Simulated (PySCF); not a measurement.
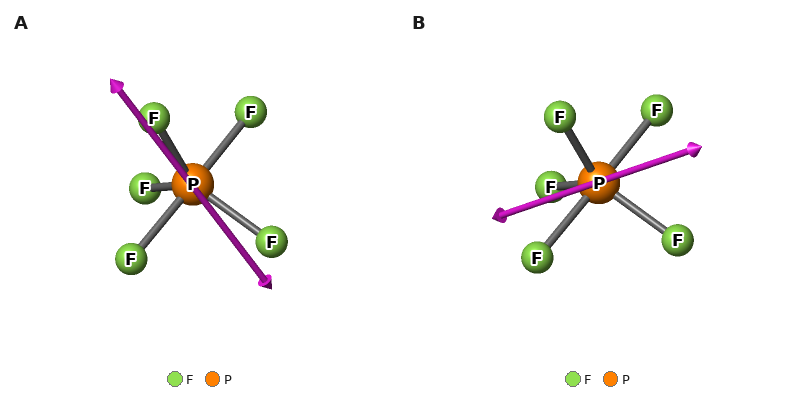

The double arrows show the directions of two transition dipoles from the ground state (lengths mean nothing). Geometry: a frame of a GFN2-xTB molecular-dynamics simulation, not a minimum. Level of theory: TDDFT PBE0/def2-SVPD, vertical, gas phase, core orbitals frozen in the response (PySCF 2.14.0).

### One belongs to singlet state 3 and one to singlet state 4. Which is which?

A: state 4, 10.48 eV (118 nm), oscillator strength 0.022, mainly HOMO−3 → LUMO (weight 0.91).
B: state 3, 10.42 eV (119 nm), oscillator strength 0.023, mainly HOMO−2 → LUMO (weight 0.92).

The TDDFT PBE0/def2-SVPD run behind this (6 atoms in its input) needed 24 s of wall time on one thread (processor not recorded).
